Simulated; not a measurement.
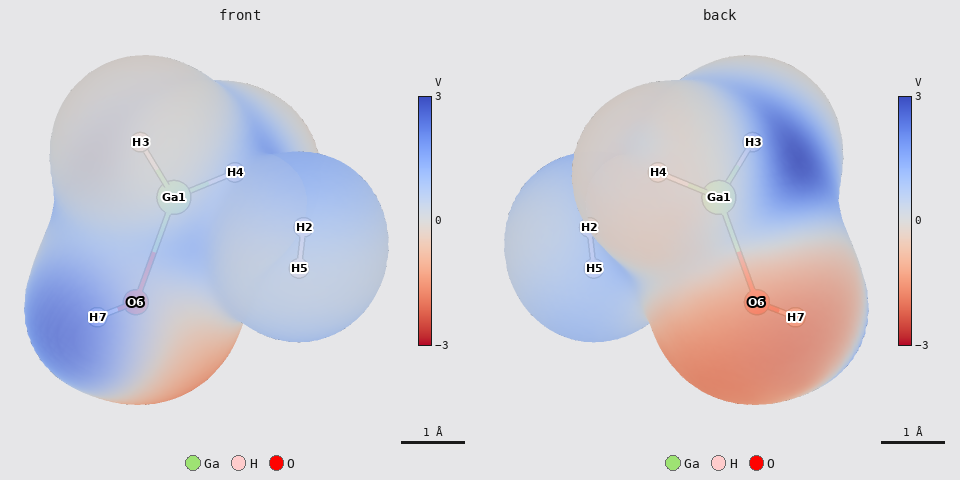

Figure. GaH$_{3}$O···H$_{2}$. The electrostatic potential painted on the density surface at 0.002 e/bohr³, seen from the front and from behind; red is negative and blue positive.

The product side of a reaction path; geometry: PBE0-D4/def2-TZVP.

Method: RKS PBE0-D4/def2-TZVPP.

```xyz
7

Ga   -0.6256    0.5687   -0.0751
H     0.8675   -1.3596   -1.3176
H     0.1991    1.5465   -0.9775
H    -1.9500   -0.1739   -0.4148
H     0.7965   -1.6352   -0.6242
O    -0.0465    0.2899    1.5967
H     0.7590    0.7635    1.8125
```

Which sites attract a positive test charge, and which a negative one?

Answer. A positive charge is drawn to the negative regions and a negative charge to the positive ones. The most negative region (about −1.7 V, or −39 kcal/mol for a unit charge) lies over O6, the most positive (about +2.7 V, or +62 kcal/mol for a unit charge) over Ga1. O6 is a likely acceptor of a hydrogen bond.

The PBE0-D4/def2-TZVPP run behind this (7 atoms in its input) needed 1.8 s of wall time on 2 threads of Arm Neoverse V1. Command: `dft run in.yaml --threads 2 --pin off --events-out ev --progress --plain --max-ram 4352MiB`. The host was shared, so the time is rough. The program was a development build.
